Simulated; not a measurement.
**Single-point calculation of ZnS**

The run: single-point calculation of ZnS (F-43m, 2 atoms in the cell). Method and program: DFT HSE06, scalar-relativistic, plane waves, PAW, no spin polarisation (unnamed code).

Figures and captions count atoms from 1; the log counts them from 0 in places.

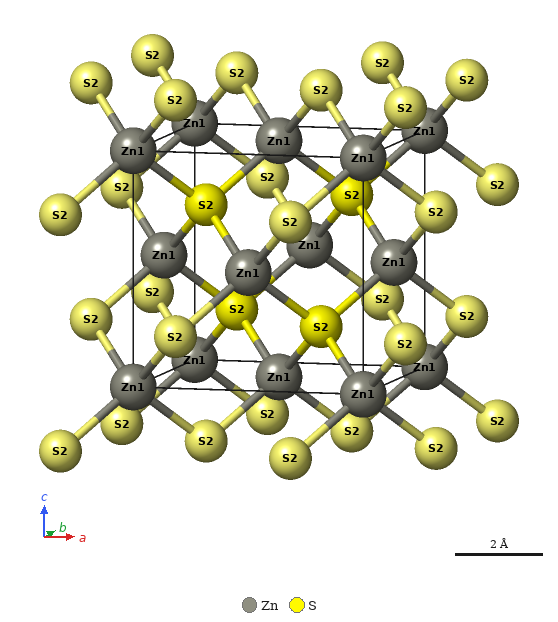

The structure (ball-and-stick view of the cell 4 times as large as that of the calculation, set on its symmetry axes, seen slightly off an axis; neighbours outside the cell are drawn fainter; atoms are numbered from 1 in the order of the input). Near neighbours in the crystal (not all of them lie inside the picture): Zn has 4 S at 2.37 Å; S has 4 Zn at 2.37 Å.

Input file:
```yaml
crystal:
  lattice:
    - [0.0, 2.7383350081, 2.7383350081]
    - [2.7383350081, 0.0, 2.7383350081]
    - [2.7383350081, 2.7383350081, 0.0]
  atoms:
    - { symbol: Zn, position: [0.0, 0.0, 0.0] }
    - { symbol: S, position: [0.25, 0.25, 0.25] }
basis:
  ecutwfc: 420
kpoints:
  mp_grid: { grid: [6, 6, 6] }
hamiltonian:
  xc: hse06
scf:
  occupations: { method: gaussian, width: 0.05 }
output:
  forces: true
  stress: true
  eigenvalues: true
```

Launched with:
```bash
dft run input.yaml --threads 4 --pin off --max-ram 12288MiB --backend cpu --events-out ev --progress --plain --runs-dir out
```

What the program printed:
```
Warning: output.stress: scf.convergence.dr2_threshold = 1e-7 eV (the SCF's general default) is looser than the 2e-10 eV advised for a printed stress (1e-10 eV for each atom of the cell: 2). What an SCF threshold leaves in a stress goes as its square root, and in the free energy as the threshold itself, and one threshold admits the most on a small cell: of the crystals measured, under no hybrid functional and no lock of the moments, on runs that ended without the residual-converged pass, on stresses that held no estimate of that error, the worst erred by over 100 MPa in a component at 1e-7 eV an atom and by under 5 at 1e-10. Set scf.convergence.dr2_threshold to 2e-10 eV or tighter. The threshold is an SCF's pass mark: one that does not reach it within its budget of iterations ends unconverged, or closes short of it on a stop that the run arms, and scf.convergence.dr2_threshold's page says what that costs each kind of run
Warning: output.stress: scf.exx.energy_threshold = 1e-6 eV is looser than the 2e-8 eV advised for a stress under a hybrid functional (1e-8 eV for each atom of the cell: 2). Every SCF of the exchange loop can meet its threshold on dr2 while the loop round them stops early: no threshold on dr2 bounds what that leaves in the stress. Set scf.exx.energy_threshold to 2e-8 eV or tighter. The threshold is the loop's pass mark: a loop that does not reach it within its budget of cycles ends unconverged, and scf.exx.energy_threshold's page has the law
Engine: dft, aarch64-unknown-linux-gnu
Pseudopotentials: kind: paw
Pseudopotential: Zn, paw, valence charge 12, recommended cutoff 420 eV (normal), Zn.paw
Pseudopotential: S, paw, valence charge 6, recommended cutoff 420 eV (normal), S.paw
Functional definition: HSE06
  parameter a = 0.25
  parameter omega = 0.11/bohr
  exchange = pbe_x - a*pbe_x_sr(omega) + a*exact_x_sr(omega)
  correlation = pbe_c
Crystal: 2 atoms, lattice volume = 41.067 Å³
Basis set: ecut = 420 eV, 821 PW (Γ), exchange–correlation on 54×54×54 points (8 copies of the dense FFT grid, shifted against one another)
Bands: 13, of which v1, the nominal top of the filled ones, is band 9 counted from 1 (8 counted from 0)
Symmetry: 24 space group operations
Space group: F-43m (ITA 216), of the structure as read, at distance tolerance 3.5e-5 Å
k-points: 16 of 216 (time reversal used)
Non-local potential: Zn, projectors of the file, l = 0: 2, l = 1: 2, l = 2: 3, l = 3: 1
Non-local potential: S, projectors of the file, l = 0: 2, l = 1: 2, l = 2: 2
PAW form: soft (Blöchl's): semilocal exchange-correlation on the pseudo side does not see the compensation charge
PAW frozen core: Zn, regenerated for the run's functional, and the local potential with it (the file was generated under x = pbe(κ = 0.804, μ = 0.2195149727645171), c = pbe(β = 0.06672455060314922))
PAW frozen core: S, regenerated for the run's functional, and the local potential with it (the file was generated under x = pbe(κ = 0.804, μ = 0.2195149727645171), c = pbe(β = 0.06672455060314922))
PAW one-centre angular grid: Zn, 590 points (default); XC on 64 Gauss nodes
PAW one-centre angular grid: S, 110 points (default); XC on 64 Gauss nodes
Initial density: superposition of atomic densities (neutral atoms: chi_scale 0, normalization atom), corrected by the library's trained network
Initial wavefunctions: pseudopotential atomic-orbital guess
Functional: x = pbe(κ = 0.804, μ = 0.2195149727645171), c = pbe(β = 0.06672455060314922), warm-up for x = pbe(κ = 0.804, μ = 0.2195149727645171) + 0.25 (exact − pbe) at short range (hse, ω = 0.20786987370883472 Å⁻¹), c = pbe(β = 0.06672455060314922); HSE06 as pw.x's `hse` composes it (authors' and Libxc's form: `xc: wpbeh`)
SCF iter   1: F=—  HF=-4222.729607 eV  |F-HF|=—  |Δ(HF+E_count)|=         —  Δρ=1.67e-3  dr2=1.25e-3  ethr=1.77e-3  ⟨swp⟩=10.1  Hψ=1088  notcnv=0
preconditioner: auto → none  [insulator: Δε(μ)=1.935 eV  Ē_g=12.048 eV  σ=0.050 eV  W_gap=1.00  n_scr=14 (ndim 8)  ℏωp=24.6 eV  f_vac=0.031  D(μ)=0.00/eV (n_scr^D=0)]
SCF iter   2: F=—  HF=-4222.729397 eV  |F-HF|=—  |Δ(HF+E_count)|=   2.10e-4  Δρ=1.35e-3  dr2=4.99e-4  ethr=6.97e-6  ⟨swp⟩=4.2  Hψ=681  notcnv=0  defer=1
iter 3 solved again at ethr=2.22e-8 eV; its pass at ethr=2.77e-6 eV (dr2=4.00e-6 eV) is discarded
SCF iter   3: F=-4222.729221 eV  HF=-4222.729193 eV  |F-HF|=2.84e-5  |Δ(HF+E_count)|=   2.04e-4  Δρ=1.52e-4  dr2=4.66e-6  ethr=2.22e-8  ⟨swp⟩=3.4  Hψ=934  notcnv=0
SCF 1 stopped early in 3 iterations: F = -4222.729221 eV  dr2 = 4.66e-6
  greatest PAW one-centre occupation: 0.984 electrons in one spin orbital (limit 2), on the Zn atom at site 0 (counted from 0), in its partial waves of l = 2
Initial density: handed on by an earlier stage of this run
Initial wavefunctions: those handed on with the density
Functional: x = pbe(κ = 0.804, μ = 0.2195149727645171) + 0.25 (exact − pbe) at short range (hse, ω = 0.20786987370883472 Å⁻¹), c = pbe(β = 0.06672455060314922); HSE06 as pw.x's `hse` composes it (authors' and Libxc's form: `xc: wpbeh`)
Exchange kernel: α = 0.2500, screened, ω = 0.2079 Å⁻¹, Wigner–Seitz truncation, v(0) = 1046.4597 eV·Å³, q-mesh 6×6×6, nearest image of the exchange supercell L = 23.24 Å, pair-density grid 15×15×15, without the augmentation charges, whose exchange is taken in its separable form by FFT convolution over the k-point mesh (sized by the pseudopotential files, 24×24×24 at the most), smooth part of the exact exchange by density-matrix convolution
Frozen-core exchange: fock
SCF iter   1: F=—  HF=-4223.419575 eV  |F-HF|=—  |Δ(HF+E_count)|=         —  Δρ=2.13e-2  dr2=9.65e-2  ethr=2.59e-7  ⟨swp⟩=7.8  Hψ=1229  notcnv=0
preconditioner: auto → none  [insulator: Δε(μ)=3.114 eV  Ē_g=14.655 eV  σ=0.050 eV  W_gap=1.00  n_scr=14 (ndim 8)  ℏωp=24.6 eV  f_vac=0.031  D(μ)=0.00/eV (n_scr^D=0)]
SCF iter   2: F=—  HF=-4223.392519 eV  |F-HF|=—  |Δ(HF+E_count)|=   2.71e-2  Δρ=3.23e-3  dr2=6.49e-3  ethr=2.59e-7  ⟨swp⟩=6.0  Hψ=922  notcnv=0
SCF iter   3: F=—  HF=-4223.386280 eV  |F-HF|=—  |Δ(HF+E_count)|=   6.24e-3  Δρ=3.23e-3  dr2=2.98e-3  ethr=2.59e-7  ⟨swp⟩=5.0  Hψ=790  notcnv=0
SCF iter   4: F=—  HF=-4223.386157 eV  |F-HF|=—  |Δ(HF+E_count)|=   1.23e-4  Δρ=6.18e-4  dr2=1.36e-3  ethr=2.59e-7  ⟨swp⟩=4.0  Hψ=614  notcnv=0
SCF iter   5: F=—  HF=-4223.396045 eV  |F-HF|=—  |Δ(HF+E_count)|=   9.89e-3  Δρ=2.01e-3  dr2=8.79e-4  ethr=2.59e-7  ⟨swp⟩=5.0  Hψ=752  notcnv=0
SCF iter   6: F=—  HF=-4223.395728 eV  |F-HF|=—  |Δ(HF+E_count)|=   3.17e-4  Δρ=1.35e-4  dr2=2.40e-5  ethr=2.59e-7  ⟨swp⟩=4.0  Hψ=628  notcnv=0
SCF iter   7: F=—  HF=-4223.395858 eV  |F-HF|=—  |Δ(HF+E_count)|=   1.31e-4  Δρ=2.38e-4  dr2=1.33e-5  ethr=2.49e-8  ⟨swp⟩=4.4  Hψ=689  notcnv=0
SCF iter   8: F=-4223.395854 eV  HF=-4223.395854 eV  |F-HF|=3.61e-7  |Δ(HF+E_count)|=   4.53e-6  Δρ=1.73e-5  dr2=7.70e-7  ethr=2.49e-8  ⟨swp⟩=3.9  Hψ=509  notcnv=0
SCF 2 stopped early in 8 iterations: F = -4223.395854 eV  dr2 = 7.70e-7
  greatest PAW one-centre occupation: 0.986 electrons in one spin orbital (limit 2), on the Zn atom at site 0 (counted from 0), in its partial waves of l = 2
hybrid outer 1: dexx = +1.048e-2 eV, tail = 3.68e-5 eV
Exchange kernel: α = 0.2500, screened, ω = 0.2079 Å⁻¹, Wigner–Seitz truncation, v(0) = 1046.4597 eV·Å³, q-mesh 6×6×6, nearest image of the exchange supercell L = 23.24 Å, pair-density grid 15×15×15, without the augmentation charges, whose exchange is taken in its separable form by FFT convolution over the k-point mesh (sized by the pseudopotential files, 24×24×24 at the most), smooth part of the exact exchange by density-matrix convolution
Frozen-core exchange: fock
SCF iter   1: F=—  HF=-4223.395289 eV  |F-HF|=—  |Δ(HF+E_count)|=         —  Δρ=1.02e-4  dr2=3.19e-6  ethr=1.02e-6  ⟨swp⟩=3.2  Hψ=465  notcnv=0
preconditioner: auto → none  [insulator: Δε(μ)=3.146 eV  Ē_g=14.374 eV  σ=0.050 eV  W_gap=1.00  n_scr=14 (ndim 8)  ℏωp=24.6 eV  f_vac=0.037  D(μ)=0.00/eV (n_scr^D=0)]
SCF iter   2: F=—  HF=-4223.395289 eV  |F-HF|=—  |Δ(HF+E_count)|=   3.81e-7  Δρ=1.50e-5  dr2=1.94e-7  ethr=1.44e-8  ⟨swp⟩=3.6  Hψ=500  notcnv=0
SCF iter   3: F=—  HF=-4223.395290 eV  |F-HF|=—  |Δ(HF+E_count)|=   9.92e-7  Δρ=1.88e-5  dr2=7.73e-8  ethr=2.39e-10  ⟨swp⟩=4.4  Hψ=699  notcnv=0
SCF iter   4: F=-4223.395290 eV  HF=-4223.395290 eV  |F-HF|=4.30e-10  |Δ(HF+E_count)|=   3.88e-8  Δρ=1.33e-6  dr2=3.27e-9  ethr=2.39e-10  ⟨swp⟩=4.0  Hψ=491  notcnv=0
SCF 3 converged in 4 iterations: F = -4223.395290 eV  dr2 = 3.27e-9
  Residual-converged pass: ⟨swp⟩=3.0  Hψ=438  notcnv=0  max |occ|·‖R‖ = 2.2e-6 eV (tolerance 2.4e-6 eV)  dr2=3.34e-9  dr2_onsite=3.44e-10  max |Δocc| = 0.0e0
```

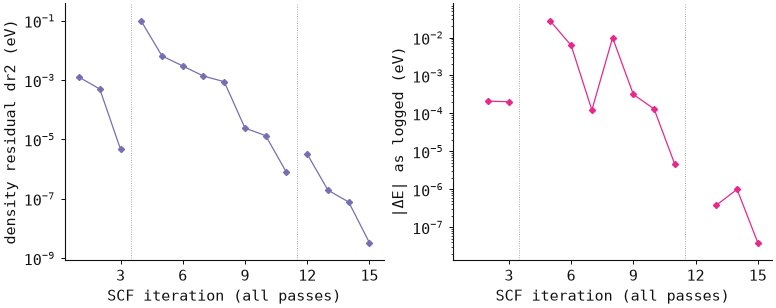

Convergence of the self-consistent field: density residual dr2 and size of the energy change against the SCF iteration. The run starts with a semilocal functional; after that each stretch between dotted lines is one SCF of the hybrid functional between two exact rebuilds of the exchange operator by the outer loop. Early passes are stopped at a loose threshold. The passes take 3, 8 and 4 iterations.

```
hybrid outer 2: dexx = +9.744e-7 eV, tail = 1.94e-8 eV, Δε = 3.26e-3 eV (about 8.93e-5 eV left of the loop's levels)
hybrid SCF converged: 2 outer / 12 inner (+3 warm-up), last move |dexx| = 9.74e-7 eV, tail = 1.94e-8 eV
Stability not checked: this state was not tested for a lower state beside it, because the functional holds exact exchange (a hybrid, or Hartree-Fock), whose exchange loop this test does not read (fock_operator; see scf.lower_state_search)
Free energy (F): -4223.395289 eV
Frozen-core exchange: fock
Harris-Foulkes:  -4223.395289 eV  (|F-HF|=4.30e-10)
Internal energy: -4223.395289 eV  (E = F + TS)
E sigma→0 (E₀):  -4223.395289 eV
Fermi energy:    6.126836 eV
--- Per-component energies (eV) ---
  E_band       = -33.947832
  E_kinetic    = 236.770187
  E_local      = -2076.999509  (includes V_loc(G=0)·N_el)
  E_nonlocal   = 647.617249
  E_hartree    = 872.489827
  E_xc         = -186.202673
  E_vxc        = -111.152074  (∫ρ·V_xc dr)
  E_exx        = -53.126740  (= α·E_x^exact, valence–valence)
  E_paw        = -2427.742419  (= ΣΔE_a)
  E_vpaw       = -368.909481  (= ΣTr[D̂ρ^β])
  E_aug_tail   = -0.000346  (compensation charges beyond the density's cutoff)
  E_ewald      = -1236.748185
  E_core_change = 0.547318  (= ΣΔE_core)
  E_smearing   = -0.000000  (= −TS)
  E_closure    = 0.000001  (closes the sum)
  Σ components = -4223.395289   (vs F -4223.395289, Δ=0.00e0)
--- Forces (eV/Å), atoms counted from 1 ---
  atom   1  Zn     0.00000000    -0.00000000     0.00000000
  atom   2  S     -0.00000000     0.00000000    -0.00000000
  max |Σ_I F_I| component: 7.40e-17 eV/Å
--- Stress (GPa, compression-positive) ---
       -1.984536      -0.000000      -0.000000
       -0.000000      -1.984536       0.000000
       -0.000000       0.000000      -1.984536
  P = ⅓ Tr σ = -1.9845 GPa (-19.845 kbar)
--- Band table (eV; the first three rows and the last of 16) ---
  k-point 0: bands = ["-9.4750", "-3.2273", "-3.2273", "-3.2273", "-2.8306", "-2.8306", "4.5530", "4.5530", "4.5530", "7.6998", "12.2537", "12.2537", "12.2537"]
  k-point 1: bands = ["-9.2721", "-3.1979", "-3.1979", "-3.1848", "-2.8320", "-2.8320", "2.8491", "4.3134", "4.3134", "8.8373", "12.1600", "12.6601", "12.6601"]
  k-point 2: bands = ["-8.8197", "-3.1485", "-3.1485", "-2.9567", "-2.8224", "-2.8224", "0.4811", "3.8916", "3.8916", "9.1458", "12.8810", "12.8810", "13.5708"]
  k-point 15: bands = ["-8.2599", "-3.0739", "-3.0039", "-2.9090", "-2.8080", "-2.4645", "-0.1081", "1.9060", "2.0065", "10.4740", "11.1482", "14.8286", "14.8314"]
```

Key numbers:

| quantity | value |
| --- | --- |
| outcome | converged |
| space group (tolerance 0.01 Å) | F-43m (216) |
| electrons treated | 18 |
| free energy | −4223.3953 eV |
| Fermi energy | 6.127 eV |
| gap on the k-point mesh | 3.15 eV |
| pressure | −1.98 GPa |
| largest force (length of the vector) | under 0.001 eV/Å |
| hardware | 4 threads of Arm Neoverse V1, 24 GiB of memory available, shared host |
| wall time | 12 s (CPU time 40 s) |
| peak memory | 1.2 GiB |

Notes:

The program warns: the exchange loop's threshold is looser than advised for the stress; the SCF threshold is looser than advised for the printed stress.
